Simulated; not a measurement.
# The stack of 1T-HfS2 under 1T-SnS2, upper layer turned by 180° between two gates

Aim: charge, voltage and capacitance of the stack of 1T-HfS2 under 1T-SnS2, upper layer turned by 180° in a field-effect set-up.

Main program and level: unnamed code; plane-wave DFT, PBE-D3(BJ), built-in PAW, in the first sound run; inputs show where later runs differ.

**1. The structure**

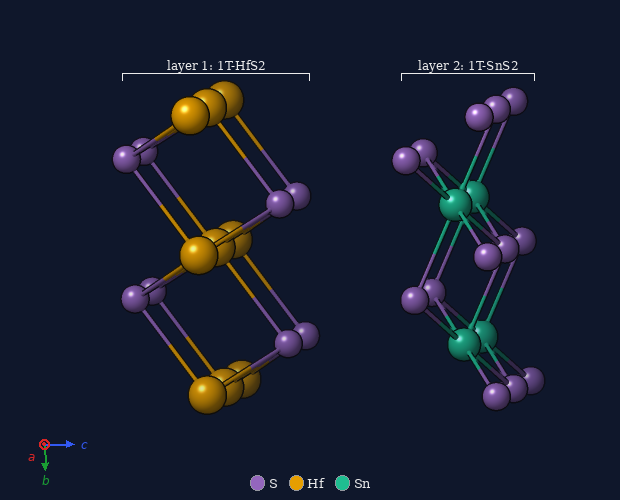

The starting structure, seen from the side, with the c axis across the page (sulfur purple, hafnium orange, tin teal). 2×2×1 cells are drawn. Bonds to atoms that aren't drawn are left out. Some periodic images of atoms are drawn too.

The cell holds 6 atoms: 4 S, 1 Hf and 1 Sn. Its edges and angles: a = 3.670 Å, b = 3.670 Å, c = 47.027 Å, α = 90.0°, β = 90.0°, γ = 120.0°. Regions: layer 1: 1T-HfS2, 3 atoms (2 S and 1 Hf); layer 2: 1T-SnS2, 3 atoms (2 S and 1 Sn). Vacuum lies along c.

**2. Relaxation**

The starting cell is a guess, so the in-plane lattice and the atoms are relaxed first, with the slab cut off from its images along the normal.

The input, input.yaml:

```yaml
crystal:
  lattice:
    - [3.67, 0.0, 0.0]
    - [-1.835, 3.1783132319, 0.0]
    - [0.0, 0.0, 47.0273260323]
  atoms:
    - { symbol: S, position: [0.6666666667, 0.3333333333, 0.414652536] }
    - { symbol: Hf, position: [0.0, 0.0, 0.4488045861] }
    - { symbol: S, position: [0.3333333333, 0.6666666667, 0.4829566362] }
    - { symbol: S, position: [0.6666666667, 0.3333333333, 0.5467493341] }
    - { symbol: Sn, position: [0.3333333333, 0.6666666667, 0.566048399] }
    - { symbol: S, position: [0.0, 0.0, 0.585347464] }
  periodic: [true, true, false]
kpoints:
  mp_grid: { grid: [12, 12, 1] }
hamiltonian:
  xc: pbe
  dispersion: d3bj
scf:
  occupations: { method: fermi_dirac, width: 0.05 }
  convergence: { dr2_threshold: 1.0e-09 }
relax:
  f_tol: 0.004
  max_steps: 90
  cell: {}
output:
  write_potential: true
  write_density: true
  volumetric_format: npy
```

Run with:

```sh
$ dft run input.yaml --threads 4 --pin off --max-ram 12288MiB --backend cpu --events-out ev --progress --plain --runs-dir out
```

Numbers of over 12 decimals in the logs are rounded to 6 here.

The program printed:

```text
Warning: relax.cell: scf.convergence.dr2_threshold = 1e-9 eV is looser than the 1.84624198955e-10 eV advised for a relaxation that steers and ends on the stress (1e-10 eV for each atom of the cell: 6, times the square of relax.cell.stress_2d_tol = 0.05 N/m over 18.0 Å (the atoms' height at the walk's start and 5 Å past either face), 2.774e-2 GPa, over a crystal's default 0.05). What an SCF threshold leaves in a stress goes as its square root, and in the free energy as the threshold itself, and one threshold admits the most on a small cell: [figures from the program's tests cut] Set scf.convergence.dr2_threshold to 1.84624198955e-10 eV or tighter. [rest of the remark cut]
Engine: dft, aarch64-unknown-linux-gnu
Pseudopotentials: kind: paw
Pseudopotential: S, paw, valence charge 6, recommended cutoff 420 eV (normal), S.paw
Pseudopotential: Hf, paw, valence charge 26, recommended cutoff 420 eV (normal), Hf.paw
Pseudopotential: Sn, paw, valence charge 14, recommended cutoff 420 eV (normal), Sn.paw
Functional definition: PBE
  parameter kappa = 0.804
  parameter beta = 0.066725
  exchange = pbe_x(kappa = kappa, mu = beta*pi^2/3)
  correlation = pbe_c(beta = beta)
Crystal: 6 atoms, lattice volume = 548.546 Å³
Basis set: ecut = 420 eV, 10669 PW (Γ), exchange–correlation on 50×50×640 points (8 copies of the dense FFT grid, shifted against one another)
Bands: 39, of which v1, the nominal top of the filled ones, is band 32 counted from 1 (31 counted from 0)
Symmetry: 6 space group operations
Space group: P3m1 (ITA 156), of the structure as read, at distance tolerance 8.2e-5 Å
k-points: 19 of 144 (time reversal used)
Non-local potential: S, projectors of the file, l = 0: 2, l = 1: 2, l = 2: 2
Non-local potential: Hf, projectors of the file, l = 0: 3, l = 1: 2, l = 2: 2, l = 3: 3
Non-local potential: Sn, projectors of the file, l = 0: 2, l = 1: 2, l = 2: 2, l = 3: 2
PAW form: soft (Blöchl's): semilocal exchange-correlation on the pseudo side does not see the compensation charge
PAW one-centre angular grid: S, 110 points (default); XC on 64 Gauss nodes
PAW one-centre angular grid: Hf, 590 points (default); XC on 64 Gauss nodes
PAW one-centre angular grid: Sn, 590 points (default); XC on 64 Gauss nodes
Initial density: superposition of atomic densities (neutral atoms: chi_scale 0, normalization atom), corrected by the library's trained network
Initial wavefunctions: pseudopotential atomic-orbital guess
Functional: x = pbe(κ = 0.804, μ = 0.219515), c = pbe(β = 0.066725)
SCF iter   1: F=—  HF=-25357.135349 eV  |F-HF|=—  |Δ(HF+E_count)|=         —  Δρ=1.68e-3  dr2=3.10e-2  ethr=1.77e-3  ⟨swp⟩=17.5  Hψ=5662  notcnv=0  defer=4
preconditioner: auto → Resta (q_TF=auto, 1.907 Å⁻¹)  ε∞=1.7  [insulator: Δε(μ)=0.903 eV  Ē_g=13.725 eV  σ=0.050 eV  W_gap=1.00  n_scr=28 (ndim 8)  ℏωp=11.9 eV  f_vac=0.752  D(μ)=0.00/eV (n_scr^D=0)  ε∞_Penn≈1.7  vacuum switching on, ρ_ref=1.4e-2 e/Å³]
SCF iter   2: F=—  HF=-25357.125714 eV  |F-HF|=—  |Δ(HF+E_count)|=   9.64e-3  Δρ=7.24e-4  dr2=4.78e-3  ethr=4.84e-5  ⟨swp⟩=3.2  Hψ=1847  notcnv=0  defer=36
SCF iter   3: F=—  HF=-25357.125838 eV  |F-HF|=—  |Δ(HF+E_count)|=   1.24e-4  Δρ=4.16e-4  dr2=4.74e-3  ethr=7.47e-6  ⟨swp⟩=3.4  Hψ=1536  notcnv=0  defer=36
SCF iter   4: F=—  HF=-25357.125503 eV  |F-HF|=—  |Δ(HF+E_count)|=   3.34e-4  Δρ=2.18e-4  dr2=1.03e-3  ethr=7.41e-6  ⟨swp⟩=2.5  Hψ=919  notcnv=0  defer=36
SCF iter   5: F=—  HF=-25357.125580 eV  |F-HF|=—  |Δ(HF+E_count)|=   7.66e-5  Δρ=1.26e-4  dr2=2.63e-4  ethr=1.61e-6  ⟨swp⟩=2.9  Hψ=1189  notcnv=0  defer=37
SCF iter   6: F=—  HF=-25357.125635 eV  |F-HF|=—  |Δ(HF+E_count)|=   5.50e-5  Δρ=4.61e-5  dr2=2.17e-5  ethr=4.11e-7  ⟨swp⟩=2.6  Hψ=1031  notcnv=0  defer=37
SCF iter   7: F=—  HF=-25357.125626 eV  |F-HF|=—  |Δ(HF+E_count)|=   8.67e-6  Δρ=1.80e-5  dr2=4.06e-6  ethr=3.39e-8  ⟨swp⟩=3.2  Hψ=1564  notcnv=0  defer=37
SCF iter   8: F=—  HF=-25357.125710 eV  |F-HF|=—  |Δ(HF+E_count)|=   8.39e-5  Δρ=7.62e-6  dr2=2.56e-7  ethr=6.34e-9  ⟨swp⟩=3.4  Hψ=1540  notcnv=0  defer=37
SCF iter   9: F=—  HF=-25357.125710 eV  |F-HF|=—  |Δ(HF+E_count)|=   1.64e-7  Δρ=3.62e-6  dr2=1.66e-7  ethr=4.00e-10  ⟨swp⟩=3.2  Hψ=1720  notcnv=0  defer=37
SCF iter  10: F=—  HF=-25357.125710 eV  |F-HF|=—  |Δ(HF+E_count)|=   5.61e-8  Δρ=7.89e-7  dr2=3.14e-9  ethr=2.59e-10  ⟨swp⟩=2.5  Hψ=1407  notcnv=0  defer=37
SCF iter  11: F=-25357.125710 eV  HF=-25357.125710 eV  |F-HF|=3.41e-9  |Δ(HF+E_count)|=   3.69e-9  Δρ=2.95e-7  dr2=3.75e-10  ethr=1.56e-12  ⟨swp⟩=14.6  Hψ=7193  notcnv=0
SCF 1 converged in 11 iterations: F = -25357.125710 eV  dr2 = 3.75e-10
  greatest PAW one-centre occupation: 0.999 electrons in one spin orbital (limit 2), on the Hf atom at site 1 (counted from 0), in its partial waves of l = 0
relax step   1: F+E_penalty+E_count = -25357.12571020 eV  Δ(F+E_penalty+E_count) = +0.000e0 eV  max|allowed force component| = 6.570e0 eV/Å  Δτ_max = 0.0000 Å  P = +22.301 N/m  Ω = 548.546 Å³  fix = [c, alpha, beta]  reactions: c +0.000 N/m  (11 SCF iters, accepted)
Crystal: 6 atoms, lattice volume = 556.131 Å³
Basis set: ecut = 420 eV, 10921 PW (Γ), exchange–correlation on 50×50×640 points (8 copies of the dense FFT grid, shifted against one another)
Initial density: handed on by an earlier stage of this run
Initial wavefunctions: those handed on with the density
iter 1 solved again at ethr=3.36e-4 eV; its pass at ethr=3.10e-3 eV (dr2=2.15e-1 eV) is discarded
SCF iter   1: F=—  HF=-25359.640127 eV  |F-HF|=—  |Δ(HF+E_count)|=         —  Δρ=4.55e-3  dr2=2.11e-1  ethr=3.36e-4  ⟨swp⟩=2.8  Hψ=5780  notcnv=0
preconditioner: auto → Resta (q_TF=auto, 1.903 Å⁻¹)  ε∞=1.8  [insulator: Δε(μ)=0.961 eV  Ē_g=13.525 eV  σ=0.050 eV  W_gap=1.00  n_scr=28 (ndim 8)  ℏωp=11.8 eV  f_vac=0.751  D(μ)=0.00/eV (n_scr^D=0)  ε∞_Penn≈1.8  vacuum switching on, ρ_ref=1.3e-2 e/Å³]
SCF iter   2: F=—  HF=-25359.596231 eV  |F-HF|=—  |Δ(HF+E_count)|=   4.39e-2  Δρ=2.10e-3  dr2=3.50e-2  ethr=3.30e-4  ⟨swp⟩=5.6  Hψ=1636  notcnv=0  defer=3
SCF iter   3: F=—  HF=-25359.593486 eV  |F-HF|=—  |Δ(HF+E_count)|=   2.75e-3  Δρ=1.31e-3  dr2=2.31e-2  ethr=5.46e-5  ⟨swp⟩=2.9  Hψ=1266  notcnv=0  defer=39
SCF iter   4: F=—  HF=-25359.591659 eV  |F-HF|=—  |Δ(HF+E_count)|=   1.83e-3  Δρ=7.50e-4  dr2=6.42e-3  ethr=3.62e-5  ⟨swp⟩=2.3  Hψ=964  notcnv=0  defer=39
SCF iter   5: F=—  HF=-25359.591217 eV  |F-HF|=—  |Δ(HF+E_count)|=   4.42e-4  Δρ=3.74e-4  dr2=6.73e-4  ethr=1.00e-5  ⟨swp⟩=2.5  Hψ=1054  notcnv=0  defer=39
SCF iter   6: F=—  HF=-25359.591228 eV  |F-HF|=—  |Δ(HF+E_count)|=   1.12e-5  Δρ=1.42e-4  dr2=9.46e-5  ethr=1.05e-6  ⟨swp⟩=2.7  Hψ=1181  notcnv=0  defer=39
[...]
SCF iter   8: F=—  HF=-25360.861568 eV  |F-HF|=—  |Δ(HF+E_count)|=   8.32e-5  Δρ=8.51e-6  dr2=1.54e-6  ethr=5.11e-9  ⟨swp⟩=3.0  Hψ=1585  notcnv=0  defer=30
SCF iter   9: F=—  HF=-25360.861568 eV  |F-HF|=—  |Δ(HF+E_count)|=   8.09e-8  Δρ=4.38e-6  dr2=3.04e-7  ethr=2.41e-9  ⟨swp⟩=2.9  Hψ=1073  notcnv=0  defer=30
SCF iter  10: F=—  HF=-25360.861568 eV  |F-HF|=—  |Δ(HF+E_count)|=   4.99e-9  Δρ=2.04e-6  dr2=1.38e-8  ethr=4.74e-10  ⟨swp⟩=3.1  Hψ=1317  notcnv=0  defer=30
SCF iter  11: F=—  HF=-25360.861568 eV  |F-HF|=—  |Δ(HF+E_count)|=   1.79e-8  Δρ=6.52e-7  dr2=1.95e-9  ethr=2.15e-11  ⟨swp⟩=3.1  Hψ=1557  notcnv=0  defer=30
SCF iter  12: F=-25360.861568 eV  HF=-25360.861568 eV  |F-HF|=1.93e-10  |Δ(HF+E_count)|=   2.22e-9  Δρ=2.02e-7  dr2=5.02e-10  ethr=1.56e-12  ⟨swp⟩=12.7  Hψ=6285  notcnv=0
SCF 3 converged in 12 iterations: F = -25360.861568 eV  dr2 = 5.02e-10
relax step   3: F+E_penalty+E_count = -25360.86156809 eV  Δ(F+E_penalty+E_count) = -1.270e0 eV  max|allowed force component| = 2.026e0 eV/Å  Δτ_max = 0.1947 Å  P = +1.145 N/m  Ω = 553.872 Å³  energy of the carried Pulay correction = -5.049e-4 eV  fix = [c, alpha, beta]  reactions: c +0.000 N/m  (12 SCF iters, accepted)
[...]
relax step   4: F+E_penalty+E_count = -25361.25903240 eV  Δ(F+E_penalty+E_count) = -3.975e-1 eV  max|allowed force component| = 2.475e-1 eV/Å  Δτ_max = 0.1943 Å  P = -0.103 N/m  Ω = 543.049 Å³  energy of the carried Pulay correction = +5.262e-4 eV  fix = [c, alpha, beta]  reactions: c -0.000 N/m  (12 SCF iters, accepted)
[...]
relax step   5: F+E_penalty+E_count = -25361.28187891 eV  Δ(F+E_penalty+E_count) = -2.285e-2 eV  max|allowed force component| = 1.178e-1 eV/Å  Δτ_max = 0.1946 Å  P = -0.151 N/m  Ω = 541.360 Å³  energy of the carried Pulay correction = +6.890e-4 eV  fix = [c, alpha, beta]  reactions: c -0.000 N/m  (12 SCF iters, accepted)
[...]
relax step   6: F+E_penalty+E_count = -25361.28435551 eV  Δ(F+E_penalty+E_count) = -2.477e-3 eV  max|allowed force component| = 3.378e-2 eV/Å  Δτ_max = 0.0341 Å  P = -0.023 N/m  Ω = 538.900 Å³  energy of the carried Pulay correction = +9.269e-4 eV  fix = [c, alpha, beta]  reactions: c -0.000 N/m  (10 SCF iters, accepted)
[...]
relax step   7: F+E_penalty+E_count = -25361.28453693 eV  Δ(F+E_penalty+E_count) = -1.814e-4 eV  max|allowed force component| = 2.436e-3 eV/Å  Δτ_max = 0.0118 Å  P = +0.018 N/m  Ω = 539.167 Å³  energy of the carried Pulay correction = +9.011e-4 eV  fix = [c, alpha, beta]  reactions: c +0.000 N/m  (9 SCF iters, accepted)
Initial wavefunctions: pseudopotential atomic-orbital guess (no wavefunctions were taken with the density)
iter 1 solved again at ethr=2.39e-7 eV; its pass at ethr=3.10e-3 eV (dr2=1.53e-4 eV) is discarded
SCF iter   1: F=—  HF=-25361.284036 eV  |F-HF|=—  |Δ(HF+E_count)|=         —  Δρ=8.26e-6  dr2=5.70e-8  ethr=2.39e-7  ⟨swp⟩=6.3  Hψ=9276  notcnv=0
eigensolver tolerance schedule: the retry pair's looser diagonalisation over-reported the residual by 2679.96 of it (diagonalisation noise at 0.26 of the residual, at the tolerance the schedule requests for it); recorded, not acted on — ethr = c·dr2/N_el stays at c = 1.0e-1
preconditioner: auto → Resta (q_TF=auto, 1.913 Å⁻¹)  ε∞=1.8  [insulator: Δε(μ)=1.242 eV  Ē_g=13.452 eV  σ=0.050 eV  W_gap=1.00  n_scr=28 (ndim 8)  ℏωp=12.0 eV  f_vac=0.738  D(μ)=0.00/eV (n_scr^D=0)  ε∞_Penn≈1.8  vacuum switching on, ρ_ref=1.3e-2 e/Å³]
SCF iter   2: F=—  HF=-25361.284071 eV  |F-HF|=—  |Δ(HF+E_count)|=   3.50e-5  Δρ=4.73e-6  dr2=4.24e-8  ethr=8.91e-11  ⟨swp⟩=5.6  Hψ=2803  notcnv=0
SCF iter   3: F=—  HF=-25361.284071 eV  |F-HF|=—  |Δ(HF+E_count)|=   1.21e-8  Δρ=2.46e-6  dr2=8.76e-9  ethr=6.62e-11  ⟨swp⟩=2.1  Hψ=1320  notcnv=0
SCF iter   4: F=—  HF=-25361.284071 eV  |F-HF|=—  |Δ(HF+E_count)|=   1.46e-8  Δρ=1.15e-6  dr2=2.26e-8  ethr=1.37e-11  ⟨swp⟩=3.4  Hψ=1692  notcnv=0
SCF iter   5: F=-25361.284071 eV  HF=-25361.284071 eV  |F-HF|=5.06e-10  |Δ(HF+E_count)|=  9.02e-10  Δρ=4.25e-7  dr2=1.00e-9  ethr=1.56e-12  ⟨swp⟩=16.3  Hψ=7151  notcnv=0
SCF 8 converged in 5 iterations: F = -25361.284071 eV  dr2 = 1.00e-9
relax step   8: F+E_penalty+E_count = -25361.28407124 eV  Δ(F+E_penalty+E_count) = +4.657e-4 eV  max|allowed force component| = 2.658e-3 eV/Å  Δτ_max = 0.0000 Å  P = -0.017 N/m  Ω = 539.167 Å³  fix = [c, alpha, beta]  reactions: c -0.000 N/m  stress off target by 1.74e-2 N/m on what of the cell is left free  SCF on the basis re-selected at this cell (its energy is not comparable with the rows above)  (5 SCF iters)
basis re-selected at this cell: Δ(F+E_penalty+E_count) = +4.657e-4 eV, ΔP = -0.036 N/m vs the last step (what re-selecting the basis moved, of the pressure what is left beyond the Pulay correction that the steps carried, after the strain that the cell walked since its last selection, with what the two solves' SCF thresholds leave and, on support functions, any second-order correction that the steps lacked; it is no m [...]
SCF converged after 5 iterations
Free energy (F): -25361.284071 eV
Harris-Foulkes:  -25361.284071 eV  (|F-HF|=5.06e-10)
Internal energy: -25361.284071 eV  (E = F + TS)
E sigma→0 (E₀):  -25361.284071 eV
Entropy (-TS):   -0.000000 eV (-0.000 meV/atom)
Fermi energy:    -5.808709 eV
--- Per-component energies (eV) ---
  E_band       = -1250.370386
  E_kinetic    = 1034.671003
  E_local      = -276901.331138  (includes V_loc(G=0)·N_el)
  E_nonlocal   = -1159.868062
  E_hartree    = 137722.621394
  E_xc         = -1068.677938
  E_vxc        = -709.355970  (∫ρ·V_xc dr)
  E_paw        = -13470.657346  (= ΣΔE_a)
  E_vpaw       = 1040.270455  (= ΣTr[D̂ρ^β])
  E_aug_tail   = 0.000004  (compensation charges beyond the density's cutoff)
  E_ewald      = 128483.627569
  E_disp       = -1.669557  (pairwise vdW)
  E_smearing   = -0.000000  (= −TS)
  E_closure    = 0.000000  (closes the sum)
  Σ components = -25361.284071   (vs F -25361.284071, Δ=0.00e0)
--- Forces (eV/Å), atoms counted from 1 ---
  atom   1  S      0.00000000     0.00000000     0.00196542
  atom   2  Hf    -0.00000000    -0.00000000     0.00020367
  atom   3  S     -0.00000000    -0.00000000     0.00092321
  atom   4  S      0.00000000     0.00000000    -0.00265901
  atom   5  Sn    -0.00000000    -0.00000000    -0.00045736
  atom   6  S     -0.00000000    -0.00000000     0.00001911
  max |Σ_I F_I| component: 4.96e-6 eV/Å
--- 2D stress c σ (N/m, compression-positive) ---
       -0.017386      -0.000000       0.000000
       -0.000000      -0.017386      -0.000000
        0.000000      -0.000000      -0.000000
  P = ½ c Tr σ = -0.0174 N/m
--- Band table (eV; the first three rows and the last of 19) ---
  k-point 0: bands = [... 28 lower, -6.8191, -6.8191, -6.4076, -6.4076, -4.3265, -4.3265, -4.1468, -3.4990, ... 3 higher]
  k-point 1: bands = [... 28 lower, -6.9198, -6.7658, -6.7496, -6.5959, -4.3010, -4.0771, -3.8936, -3.3258, ... 3 higher]
  k-point 2: bands = [... 28 lower, -7.5652, -6.9991, -6.7330, -6.6587, -4.4514, -3.7233, -3.5614, -3.0101, ... 3 higher]
  k-point 18: bands = [... 28 lower, -8.2355, -8.2052, -7.4566, -7.4315, -4.0787, -3.6091, -2.7567, -2.7383, ... 3 higher]
  the weakly bound empty levels are not read free of the cell's end (no_gap_told)
--- Relaxed structure (7 steps of the walk, 7 accepted, 1 SCFs on fresh bases) ---
  F+E_penalty+E_count = -25361.28407124 eV   max|allowed force component| = 2.658e-3 eV/Å   (the final SCF, on the basis selected at the relaxed cell)
  cell:  # Å, volume = 539.1670 Å³
    - [3.638490, 0.0, 0]
    - [-1.819245, 3.151025, 0]
    - [0, 0, 47.0273260323]
  atoms:
    - { symbol: S, position: [0.666667, 0.333333, 0.414542] }
    - { symbol: Hf, position: [0, 0, 0.445293] }
    - { symbol: S, position: [0.333333, 0.666667, 0.475975] }
    - { symbol: S, position: [0.666667, 0.333333, 0.537892] }
    - { symbol: Sn, position: [0.333333, 0.666667, 0.569569] }
    - { symbol: S, position: [0, 0, 0.601288] }
```

The job ended after 2 min (4 threads of Arm Neoverse V1, shared host; peak memory 1 GiB).

Step by step:

```csv
step,energy less that of the first step (eV),largest force component (eV/Å),volume (Å³)
1,0.0000,6.5700,548.55
2,-2.4656,4.1743,556.13
3,-3.7359,2.0256,553.87
4,-4.1333,0.2475,543.05
5,-4.1562,0.1178,541.36
6,-4.1586,0.0338,538.90
7,-4.1588,0.0024,539.17
8*,-4.1584,0.0027,539.17
```

Relaxation steps marked * repeat the geometry before them on a plane-wave basis chosen anew for their cell, so energy and pressure can jump there.

Forces are held to the 6 operations that the run works with; a distortion that breaks them can't arise in this run.

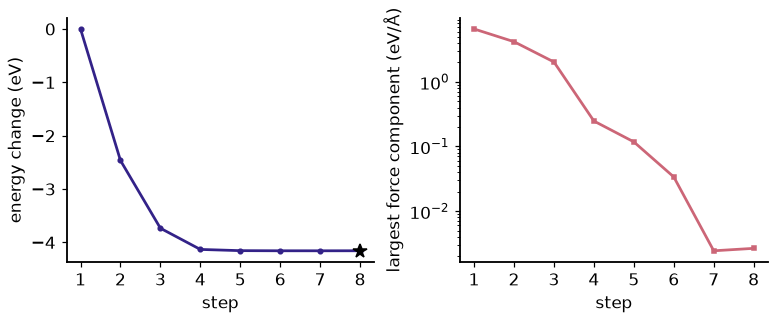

Energy and largest force along the relaxation. Stars mark steps on a basis chosen anew.

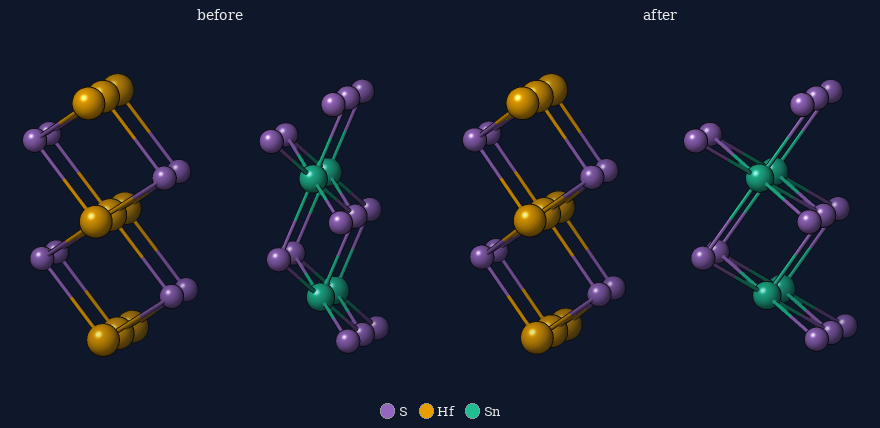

The structure before and after the relaxation, drawn at the same scale. Bonds to atoms that aren't drawn are left out.

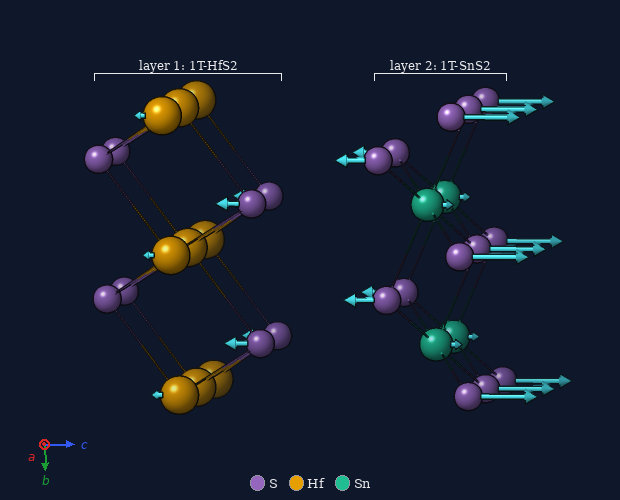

Displacements in the relaxation, exaggerated, measured against the changing cell; the longest in the cell stands for 0.75 Å. Bonds to atoms that aren't drawn are left out. 2×2×1 cells are drawn. Some periodic images of atoms are drawn too.

```csv
cell as run,before,after,change
a (Å),3.670,3.638,-0.9 %
b (Å),3.670,3.638,-0.9 %
```

The atoms that moved most (Å, along periodic axes as changes of fractional coordinates times the final cell, across vacuum about the mean position):

```
atom     dx     dy      dz  length
  S6  0.000  0.000   0.750   0.750
  S4  0.000  0.000  -0.417   0.417
  S3  0.000  0.000  -0.328   0.328
 Sn5  0.000  0.000   0.166   0.166
 Hf2  0.000  0.000  -0.165   0.165
  S1  0.000  0.000  -0.005   0.005
```

Final coordinates:

```cif
data_structure
_symmetry_space_group_name_H-M 'P 1'
_symmetry_Int_Tables_number 1
_cell_length_a 3.6385
_cell_length_b 3.6385
_cell_length_c 47.0273
_cell_angle_alpha 90.000
_cell_angle_beta 90.000
_cell_angle_gamma 120.000
_cell_volume 539.17
loop_
_atom_site_label
_atom_site_type_symbol
_atom_site_fract_x
_atom_site_fract_y
_atom_site_fract_z
_atom_site_occupancy
S1 S 0.66667 0.33333 0.41454 1
Hf2 Hf 0.00000 0.00000 0.44529 1
S3 S 0.33333 0.66667 0.47598 1
S4 S 0.66667 0.33333 0.53789 1
Sn5 Sn 0.33333 0.66667 0.56957 1
S6 S 0.00000 0.00000 0.60129 1
```

The lattice constant a goes from 3.670 to 3.638 Å.

(Continued in part 2 of 3.)

[Logs are printed without paths, hosts, clocks, repeated set-up lines and the standing remarks that a program may print on its own settings, such as how far it seeks lower states.]

[Hosts, paths, dates, database ids (printed as entryN), source tags and the programs' standing remarks are cut or masked in the printed files.]

[Maps of the electrostatic potential energy from the program leave out the sawtooth potential of an applied field or a dipole correction, so their vacuum need not be flat; planar profiles and work functions include it.]
